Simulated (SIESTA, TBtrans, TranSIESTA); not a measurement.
**furandithiolate between two C chains: electron transport**

Aim: the current through furandithiolate between two C chains as the bias grows, with the potential solved under bias. The current runs along the third cell vector; the first and last atoms are layers of the leads.

Method: PBEsol, numerical atomic orbitals (DZP), PseudoDojo norm-conserving files converted to PSML; Green functions with half-infinite leads, in the first sound run; inputs show where later runs differ, in SIESTA 5.4.2, TranSIESTA 5.4.2 and TBtrans 5.4.2.

### 1. The starting structure

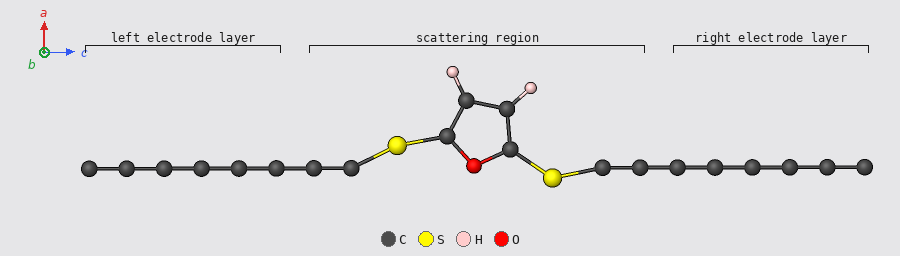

Start, viewed from the side, with the c axis across the page; carbon dark grey, sulfur yellow, hydrogen pink, oxygen red.

The cell holds 25 atoms: 20 C, 2 S, 2 H and 1 O. Cell: a = 13.037 Å, b = 9.000 Å, c = 27.797 Å, α = 90.0°, β = 90.0°, γ = 90.0°. Regions: left electrode layer, 6 atoms (6 C); scattering region, 13 atoms (8 C, 2 S, 2 H and 1 O); right electrode layer, 6 atoms (6 C). Vacuum lies along a and b. The structure's axis is c.

Structure file:

```xyz
25
Lattice="13.0372 0.0000 0.0000 0.0000 9.0000 0.0000 0.0000 0.0000 27.7967" Properties=species:S:1:pos:R:3
C     6.5186    4.5000    0.6400
C     6.5186    4.5000    1.9200
C     6.5186    4.5000    3.2000
C     6.5186    4.5000    4.4800
C     6.5186    4.5000    5.7600
C     6.5186    4.5000    7.0400
C     6.5186    4.5000    8.3200
C     6.5186    4.5000    9.6000
S     7.2889    4.5000   11.1714
C     7.5998    4.5000   12.8808
H     9.7872    4.5000   13.0673
C     8.8127    4.5000   13.5354
O     6.5894    4.5000   13.7950
C     8.5233    4.5000   14.9225
C     7.1485    4.5000   15.0392
H     9.2350    4.5000   15.7360
S     6.1741    4.5000   16.4809
C     6.5186    4.5000   18.1967
C     6.5186    4.5000   19.4767
C     6.5186    4.5000   20.7567
C     6.5186    4.5000   22.0367
C     6.5186    4.5000   23.3167
C     6.5186    4.5000   24.5967
C     6.5186    4.5000   25.8767
C     6.5186    4.5000   27.1567
```

### 2. One principal layer of the lead

The half-infinite leads enter through self-energies, which come from the Hamiltonian of one bulk principal layer. This run also gives the lead's Fermi level, to which the junction is matched.

File ELEC.fdf:

```
SystemLabel ELEC
NumberOfAtoms 6
NumberOfSpecies 4
%block ChemicalSpeciesLabel
  1 6 C
  2 16 S
  3 1 H
  4 8 O
%endblock ChemicalSpeciesLabel
LatticeConstant 1.0 Ang
%block LatticeVectors
  13.037247 0.000000 0.000000
  0.000000 9.000000 0.000000
  0.000000 0.000000 7.680000
%endblock LatticeVectors
AtomicCoordinatesFormat Ang
%block AtomicCoordinatesAndAtomicSpecies
  6.518624 4.500000 0.640000 1
  6.518624 4.500000 1.920000 1
  6.518624 4.500000 3.200000 1
  6.518624 4.500000 4.480000 1
  6.518624 4.500000 5.760000 1
  6.518624 4.500000 7.040000 1
%endblock AtomicCoordinatesAndAtomicSpecies
XC.Functional GGA
XC.Authors PBEsol
PAO.BasisSize DZP
PAO.EnergyShift 0.01 Ry
PAO.SplitNorm 0.15
Mesh.Cutoff 300 Ry
ElectronicTemperature 300 K
Spin non-polarized
MaxSCFIterations 200
SCF.MustConverge true
SCF.DM.Tolerance 0.0001
SCF.H.Tolerance 0.001 eV
SCF.Mixer.Method Pulay
SCF.Mixer.Weight 0.1
SCF.Mixer.History 10
WriteMullikenPop 1
%block kgrid.MonkhorstPack
  1 0 0 0.0
  0 1 0 0.0
  0 0 40 0.0
%endblock kgrid.MonkhorstPack
Diag.ParallelOverK true
TS.HS.Save true
TS.DE.Save true
```

Run with:

```bash
OMP_NUM_THREADS=1 mpirun -n 4 siesta ELEC.fdf > main.lead.out
```

Log:

```text
[set-up: chosen lines alone; mixer, timer, moment and ruler lines and repeats of a warning are left out throughout]
                           *  WELCOME TO SIESTA  *
reinit: Reading from file ELEC.fdf
reinit: System Label: ELEC
%block PAO.Basis                 # Define Basis set
# WARNING: This information might be incomplete!
C                     2                    # Species label, number of l-shells
 n=2   0   2                         # n, l, Nzeta
   4.484      3.054
   1.000      1.000
 n=2   1   2 P   1                   # n, l, Nzeta, Polarization, NzetaPol
   5.414      3.681
   1.000      1.000
S                     2                    # Species label, number of l-shells
 n=3   0   2                         # n, l, Nzeta
   4.449      3.088
   1.000      1.000
 n=3   1   2 P   1                   # n, l, Nzeta, Polarization, NzetaPol
   5.490      3.843
   1.000      1.000
H                     1                    # Species label, number of l-shells
 n=1   0   2 P   1                   # n, l, Nzeta, Polarization, NzetaPol
   5.254      3.547
   1.000      1.000
O                     2                    # Species label, number of l-shells
 n=2   0   2                         # n, l, Nzeta
   3.540      2.304
   1.000      1.000
 n=2   1   2 P   1                   # n, l, Nzeta, Polarization, NzetaPol
   4.291      2.777
   1.000      1.000
%endblock PAO.Basis
siesta: System type = chain
initatomlists: Number of atoms, orbitals, and projectors:      6    78    48
redata: Spin configuration                          = none
redata: Mesh Cutoff                                 =   300.0000 Ry
redata: Max. number of SCF Iter                     =      200
Total number of electrons:    24.000000
siesta: k-grid: Number of k-points = 21
Attempting to read DM from file... Failed...
InitMesh: MESH = 144 x 96 x 90 = 1244160
InitMesh: Mesh cutoff (required, used) =   300.000   314.456 Ry
[...]
iscf     Eharris(eV)        E_KS(eV)     FreeEng(eV)     dDmax    Ef(eV) dHmax(eV)
   scf:    1     -977.028744     -969.791499     -969.795184  1.930346 -6.378038  3.916367
   scf:    2     -970.098836     -969.947184     -969.950868  0.010536 -6.132871  3.332474
   scf:    3     -970.649000     -970.368979     -970.372659  0.066226 -4.772887  0.085813
   scf:    4     -970.255156     -970.320499     -970.324181  0.026839 -5.380818  1.161932
   scf:    5     -970.402602     -970.369502     -970.373182  0.023980 -4.860453  0.036027
   scf:    6     -970.369561     -970.369533     -970.373213  0.000346 -4.851077  0.017587
   scf:    7     -970.369553     -970.369545     -970.373225  0.000396 -4.843390  0.000130
mix: Pulay -- inversion failed, > SVD [rank/size] 3 / 6
   scf:    8     -970.369545     -970.369545     -970.373225  0.000003 -4.843450  0.000003
SCF Convergence by DM+H criterion
max |DM_out - DM_in|         :     0.0000027225
max |H_out - H_in|      (eV) :     0.0000028564
SCF cycle converged after 8 iterations
[...]
siesta: E_KS(eV) =             -970.3695
[...]
Max    0.000000    constrained
[...]
siesta: Final energy (eV):
siesta:  Band Struct. =    -314.007303
siesta:       Kinetic =     655.302486
siesta:       Hartree =    1520.922243
siesta:         Edftu =       0.000000
siesta:       Eso     =       0.000000
siesta:    Ext. field =       0.000000
siesta:         Exch. =    -308.350990
siesta:         Corr. =     -31.271570
siesta:     Bulk bias =       0.000000
siesta:   Exch.-corr. =    -339.622560
siesta:  Ion-electron =   -3639.414175
siesta:       Ion-ion =     832.442461
siesta:       Ekinion =       0.000000
siesta: D3 dispersion =       0.000000
siesta:         Total =    -970.369545
siesta:         Fermi =      -4.843450
[...]
WARNING: BASIS_ENTHALPY and BASIS_HARRIS_ENTHALPY files are deprecated. They will be removed in future releases.
[...]
Mulliken Atomic Populations:
Atom #   charge [q] valence [e]  Species
     1    -0.000000    4.000000  C
     2    -0.000000    4.000000  C
     3     0.000000    4.000000  C
     4    -0.000000    4.000000  C
     5     0.000000    4.000000  C
     6     0.000000    4.000000  C
--------------------
 Total    -0.000000
[...]
Job completed
Job completed
```

Elapsed: 4.1 s, on 4 MPI ranks of Arm Neoverse V1, shared host; peak memory 0.71 GiB.

Numbers from this step:

- free energy: -970.3732 eV
- Fermi energy: -4.843 eV
- orbitals: 78
- largest coupling past the next principal layer: 0 eV

SIESTA lists orbital radii in bohr. The longest on the lead's atoms, 5.41 bohr, is 2.86 Å, so two such orbitals overlap up to 5.73 Å; the nearest atoms of layers two apart are 8.96 Å apart. The projectors of the pseudopotentials let the Hamiltonian reach a little farther than the overlap.

A principal layer may touch only the next one. The stored Hamiltonian has no element past the next layer.

(Part 1 of 5 ends here.)

[Logs are printed without paths, hosts, clocks, repeated set-up lines and the standing remarks that a program may print on its own settings, such as how far it seeks lower states.]

[Hosts, paths, dates, database ids (printed as entryN), source tags and the programs' standing remarks are cut or masked in the printed files.]

[The hand estimate by Mott's formula is printed only where it lies within 25 % of the full integral.]
